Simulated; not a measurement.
**C2H5FGeO (SMILES OC(F)=[CH][GeH3]): density, localisation and related maps**

```xyz
10

O    -1.2478    0.8262    1.0414
C     0.0584    0.5730    1.1350
F     0.5638    1.0508    2.2790
C     0.7909   -0.0634    0.2364
Ge    0.0457   -0.7449   -1.4062
H    -1.5368    1.3025    1.8267
H     1.8405   -0.1872    0.4655
H    -1.0552   -1.7819   -1.1260
H    -0.5566    0.3892   -2.2527
H     1.1803   -1.4156   -2.1962
```

Geometry: PBE0-D4/def2-TZVP.

Level of theory: RKS PBE0-D4/def2-TZVPP.

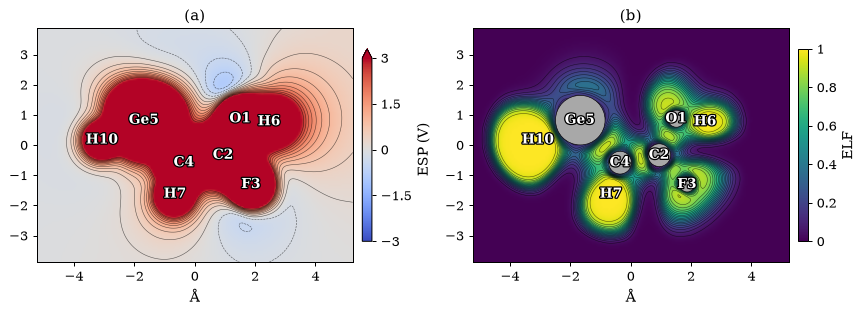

Figure 1. (a) electrostatic potential; (b) electron localisation function on the plane of atoms Ge5, C4 and H7. Grey discs cover the atomic cores in the ELF map.

Question: What do the fields say about this system?

Answer:
- The plane passes through O, C, F, Ge and H nuclei.
- C–C (1.32 Å): the ELF peaks at about 0.90 between the atoms: a multiple bond.
- C–O (1.33 Å): the ELF peaks at about 0.90 between the atoms: a polar covalent bond.
- C–F (1.34 Å): the ELF peaks at about 0.85 between the atoms (a shared but strongly polarised pair).
- C–Ge (1.93 Å): the ELF peaks at about 0.90 in the valence shell of C, 0.7 Å from its nucleus, and is about 0.65 at the midpoint.
- O–H (0.96 Å): the ELF climbs to about 1 towards the hydrogen, as it does in any bond to H; an ordinary covalent bond to hydrogen.
- The ELF also peaks beside F3 and O1, away from the bonds: lone-pair regions.
- In this plane, outside the dense part of the molecule, the potential is most negative (−0.9 V) near O1.

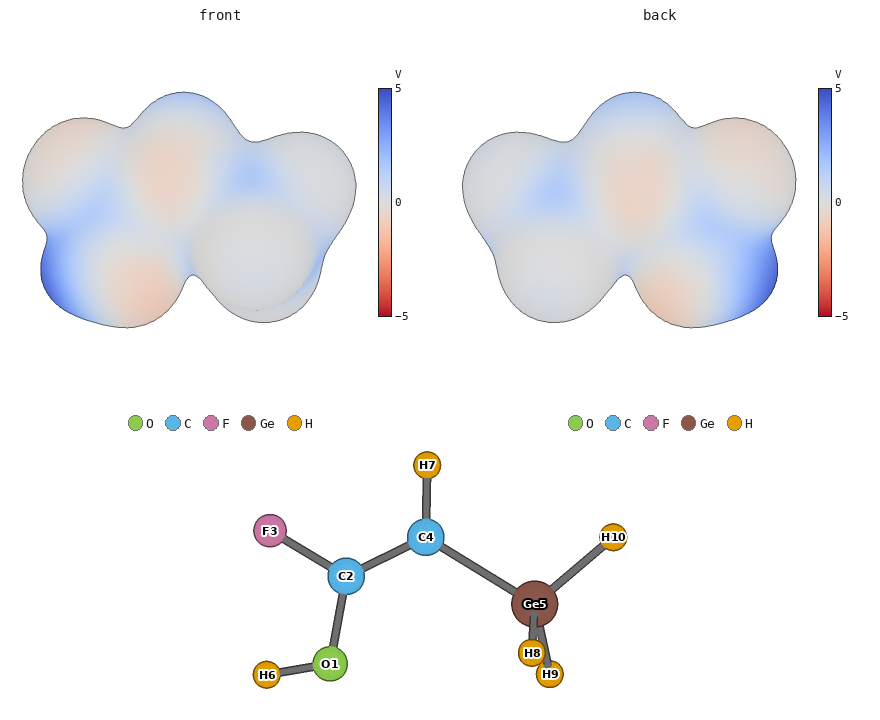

Figure 2. The molecular electrostatic potential painted on the density surface at 0.004 e/bohr³, seen from the front and from behind; red is negative and blue positive. The bare structure is drawn below in the same view.

Question: Which sites attract a positive test charge, and which a negative one?

Answer: A positive charge is drawn to the negative regions and a negative charge to the positive ones. The most negative region (about −0.8 V, or −18 kcal/mol for a unit charge) lies over O1, the most positive (about +4.1 V, or +95 kcal/mol for a unit charge) over H6.

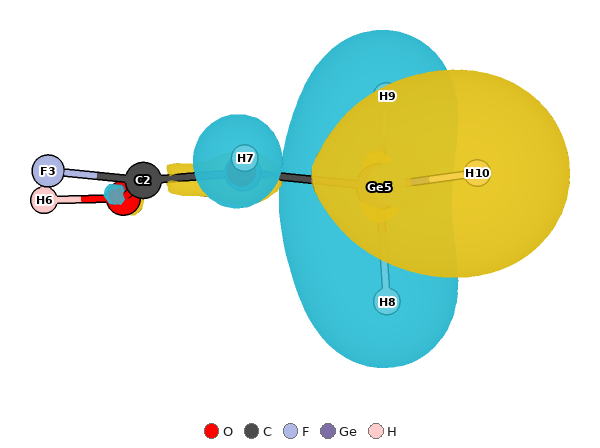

Figure 3. The HOMO−1 at ±0.1 Å⁻³ᐟ² (yellow and cyan are the two phases), seen from one side.

Question: Where does this orbital lie, and at what energy?

Answer: It lies mainly on Ge5 (about 40 %), H10 (about 30 %), H9 (about 10 %) and H8 (about 10 %). Its energy is −9.32 eV.

Cost: the PBE0-D4/def2-TZVPP single point behind this (10 atoms in its input) took 5.5 s (wall time) on 4 threads of Arm Neoverse N1. Launch command: `dft run in.yaml --threads 4 --pin off --events-out ev --progress --plain --max-ram 10444MiB`. The host was shared with other jobs. The program was a development build.
